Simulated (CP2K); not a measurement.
# C3H7FSi (SMILES C=C[SiH](C)F): PM6

What is the energy change on altering one bond length of C3H7FSi at PM6? 

The results are computed with CP2K 2026.2.

5 further runs of the same task are left out: 1 that didn't finish, 4 set aside as unsound or not needed.

## Step 1: The structure to begin with

C3H7FSi: 12 atoms, total charge 0, spin state singlet. SMILES: `C=C[SiH](C)F`. The shape comes from a force field and isn't a relaxed structure. This is one conformer, not always the lowest.

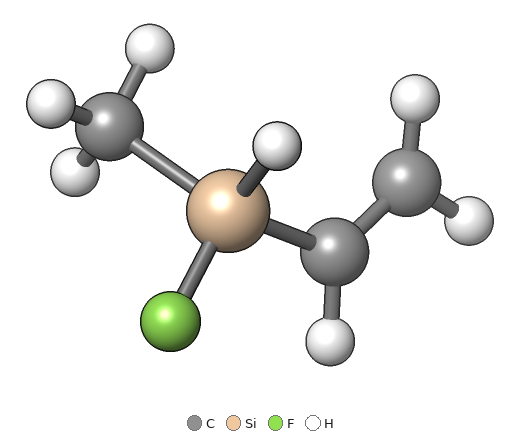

The structure, seen from a chosen angle (carbon grey, silicon light orange, fluorine green, hydrogen white).

## Step 2: Energy and forces at PM6

job.inp

```
&GLOBAL
  PROJECT job
  RUN_TYPE ENERGY_FORCE
  PRINT_LEVEL MEDIUM
&END
&FORCE_EVAL
  METHOD Quickstep
  &DFT
    CHARGE 0
    MULTIPLICITY 1
    &QS
      METHOD PM6
      EPS_DEFAULT 1.0E-10
      &SE
        &COULOMB
          CUTOFF [angstrom] 50
          RC_RANGE [angstrom] 0
        &END
        &EXCHANGE
          CUTOFF [angstrom] 50
          RC_RANGE [angstrom] 0
        &END
      &END
    &END
    &POISSON
      PERIODIC NONE
      POISSON_SOLVER ANALYTIC
    &END
    &SCF
      SCF_GUESS ATOMIC
      EPS_SCF 1.0E-07
      MAX_SCF 40
      &OT ON
        MINIMIZER DIIS
        PRECONDITIONER FULL_SINGLE_INVERSE
      &END
      &OUTER_SCF
        EPS_SCF 1.0E-07
        MAX_SCF 5
      &END
    &END
    &PRINT
      &MOMENTS
        PERIODIC F
        REFERENCE COM
        MAX_MOMENT 1
      &END
      &MO_CUBES
        NLUMO 5
        NHOMO -1
        WRITE_CUBE F
      &END
      &HIRSHFELD OFF
      &END
    &END
  &END
  &SUBSYS
    &CELL
      ABC [angstrom] 13.6 11.7 11.1
      PERIODIC NONE
    &END
    &COORD
      C     -2.003500    -0.526400    -0.133800
      C     -1.161100     0.480700    -0.397200
      Si     0.437300     0.720200     0.409100
      C      1.769200    -0.567800    -0.058300
      F      1.036100     2.136100    -0.070900
      H     -1.890800    -1.236300     0.602100
      H     -2.962700    -0.516000    -0.690600
      H     -1.330400     1.251200    -1.157400
      H      0.295600     0.760500     1.938300
      H      2.666500    -0.395800     0.443500
      H      1.347900    -1.574100     0.269900
      H      1.873000    -0.587500    -1.120600
    &END
    &TOPOLOGY
      &CENTER_COORDINATES
      &END
    &END
  &END
  &PRINT
    &FORCES ON
    &END
  &END
&END
```

Launch:

```bash
$ OMP_NUM_THREADS=1 cp2k.psmp job.inp > job.out
```

What it wrote, cut to the lines that bear on the results:

```text
CP2K| version string:                                       CP2K version 2026.2
[...]
 GLOBAL| Method name                                                        CP2K
[...]
 GLOBAL| Run type                                                   ENERGY_FORCE
[...]
                             - Atoms:                                         12
[...]
                             - Spherical basis functions:                     32
[...]
 Number of electrons:                                                         30
[...]
     1 OT DIIS     0.80E-01    0.0     0.30461932       -30.1973144448 -3.02E+01
[...]
    25 OT DIIS     0.80E-01    0.0     0.00000008       -37.0544198090 -6.39E-13
  *** SCF run converged in    25 steps ***
  Core-core repulsion energy [eV]:                           1993.19917337719266
  Core Hamiltonian energy [eV]:                             -1653.99376138131743
  Two-electron integral energy [eV]:                        -2695.01490599887165
  Electronic energy [eV]:                                   -3001.50121438075348
  Total energy [eV]:                                        -1008.30204100356070
  Atomic reference energy [eV]:                              1004.48564846981230
  Heat of formation [kcal/mol]:                               -88.00810954267226
[...]
 SE_DIPOLE| Moment [Debye]          1.36211363       1.93404944      -0.07019625
 SE_DIPOLE| Derivative [a.u.]       0.00000000       0.00000000       0.00000000
 *** WARNING in qs_scf_post_se.F:140 :: Printing of MO cube files not ***
 *** implemented for Semi-Empirical method.                           ***
 ENERGY| Total FORCE_EVAL ( QS ) energy [hartree]            -37.054419808959828
 FORCES| Atomic forces [hartree/bohr]
 FORCES|   Atom     x               y               z               |f|
 FORCES|      1 -1.30427141E-02  3.85711912E-02 -2.67498573E-02   4.87175949E-02
 FORCES|      2 -3.45303474E-03 -8.53197474E-03 -1.96076209E-03   9.41077201E-03
 FORCES|      3  3.69229912E-02 -1.20665937E-02  3.04879260E-02   4.93803968E-02
 FORCES|      4 -5.59860818E-02 -1.21908797E-03  1.23946543E-02   5.73546422E-02
 FORCES|      5 -3.89643487E-03 -2.72685082E-03  3.54105972E-03   5.92933588E-03
 FORCES|      6  2.28626906E-03 -2.11904355E-02  1.58874340E-02   2.65833057E-02
 FORCES|      7  5.30426863E-03 -9.21572444E-03  5.92883195E-03   1.21743949E-02
 FORCES|      8 -8.60800562E-03 -6.69742931E-04 -4.45406058E-03   9.71519284E-03
 FORCES|      9  1.91440904E-03  2.19771128E-03 -2.59683174E-02   2.61313682E-02
 FORCES|     10  2.45799399E-02  3.71777378E-03  9.72119669E-03   2.66926385E-02
 FORCES|     11  7.23923046E-03  1.28466050E-02 -4.47875166E-03   1.54110653E-02
 FORCES|     12  6.73916292E-03 -1.71287119E-03 -1.43493536E-02   1.59453502E-02
 FORCES| Sum     7.63278329E-17  6.93889390E-18 -6.66133815E-16
[...]
```

Wall time 1.3 s (1 thread of Arm Neoverse N1, shared host); peak memory 0.14 GiB.

## Step 3: The distorted shape, same level

gas.inp

```
&global
  project gas
  run_type ENERGY_FORCE
  print_level MEDIUM
&end global

&force_eval
  method QS
  &dft
    &qs
      method PM6
      eps_default 1.0E-10
      &se
        &coulomb
          cutoff [angstrom] 50
          rc_range [angstrom] 0
        &end coulomb
        &exchange
          cutoff [angstrom] 50
          rc_range [angstrom] 0
        &end exchange
      &end se
    &end qs
    &poisson
      periodic NONE
      poisson_solver ANALYTIC
    &end poisson
    &scf
      scf_guess ATOMIC
      eps_scf 1.0E-07
      max_scf 40
      &ot
        minimizer DIIS
        preconditioner FULL_SINGLE_INVERSE
      &end ot
      &outer_scf
        eps_scf 1.0E-07
        max_scf 5
      &end outer_scf
    &end scf
    &print
      &moments
        periodic F
        reference COM
        max_moment 1
      &end moments
      &mo_cubes
        nlumo 5
        nhomo -1
        write_cube F
      &end mo_cubes
      &hirshfeld OFF
      &end hirshfeld
    &end print
  &end dft
  &subsys
    &cell
      abc 13.6 11.9 11.1
      periodic NONE
    &end cell
    &coord
      C     -2.063396    -0.668027    -0.085788
      C     -1.220996     0.339073    -0.349188
      Si     0.377404     0.578573     0.457112
      C      1.709304    -0.709427    -0.010288
      F      1.036100     2.136100    -0.070900
      H     -1.950696    -1.377927     0.650112
      H     -3.022596    -0.657627    -0.642588
      H     -1.390296     1.109573    -1.109388
      H      0.235704     0.618873     1.986312
      H      2.606604    -0.537427     0.491512
      H      1.288004    -1.715727     0.317912
      H      1.813104    -0.729127    -1.072588
    &end coord
    &topology
      &center_coordinates
      &end center_coordinates
    &end topology
  &end subsys
  &print
    &forces ON
    &end forces
  &end print
&end force_eval
```

Launch:

```bash
$ OMP_NUM_THREADS=1 cp2k.psmp -i gas.inp > gas.out 2>&1
```

What it wrote, cut to the lines that bear on the results:

```text
CP2K| version string:                                       CP2K version 2026.2
[...]
 GLOBAL| Method name                                                        CP2K
[...]
 GLOBAL| Run type                                                   ENERGY_FORCE
[...]
                             - Atoms:                                         12
[...]
                             - Spherical basis functions:                     32
[...]
 Number of electrons:                                                         30
[...]
     1 OT DIIS     0.80E-01    0.0     0.30390670       -30.3072929238 -3.03E+01
[...]
    22 OT DIIS     0.80E-01    0.0     0.00000009       -37.0430647782 -1.17E-12
  *** SCF run converged in    22 steps ***
  Core-core repulsion energy [eV]:                           1965.02599767950778
  Core Hamiltonian energy [eV]:                             -1657.19990445859571
  Two-electron integral energy [eV]:                        -2631.63829624891378
  Electronic energy [eV]:                                   -2973.01905258305260
  Total energy [eV]:                                        -1007.99305490354470
  Atomic reference energy [eV]:                              1004.48564846981230
  Heat of formation [kcal/mol]:                               -80.88272023931862
[...]
 SE_DIPOLE| Moment [Debye]          1.72504849       2.74872874      -0.33939593
 SE_DIPOLE| Derivative [a.u.]       0.00000000       0.00000000       0.00000000
 *** WARNING in qs_scf_post_se.F:140 :: Printing of MO cube files not ***
 *** implemented for Semi-Empirical method.                           ***
 ENERGY| Total FORCE_EVAL ( QS ) energy [hartree]            -37.043064778225265
[...]
```

It took 1.2 s on 1 thread of Arm Neoverse N1, shared host; peak memory 0.14 GiB.

## Step 4: Results

Level: PM6.

| quantity | value |
| --- | --- |
| first shape: total energy | -37.05442 Eh |
| first shape: dipole moment | 2.37 D |
| first shape: heat of formation at this unrelaxed shape | -88.0 kcal/mol |
| first shape: largest force on an atom | 2.949 eV/Å |
| distorted shape: total energy | -37.04306 Eh |
| distorted shape: dipole moment | 3.26 D |
| distorted shape: heat of formation at this unrelaxed shape | -80.9 kcal/mol |
| distorted shape: largest force on an atom | 3.736 eV/Å |
| energy change with the Si3–F5 bond stretched from 1.611 to 1.772 Å | 0.309 eV |

With the Si3–F5 bond stretched from 1.611 to 1.772 Å the energy rises by 0.31 eV (7.1 kcal/mol). The first shape isn't relaxed at this level, so the change isn't measured from a minimum. The largest force (first shape) is 2.95 eV/Å: the shape isn't a stationary point for this species at this level.
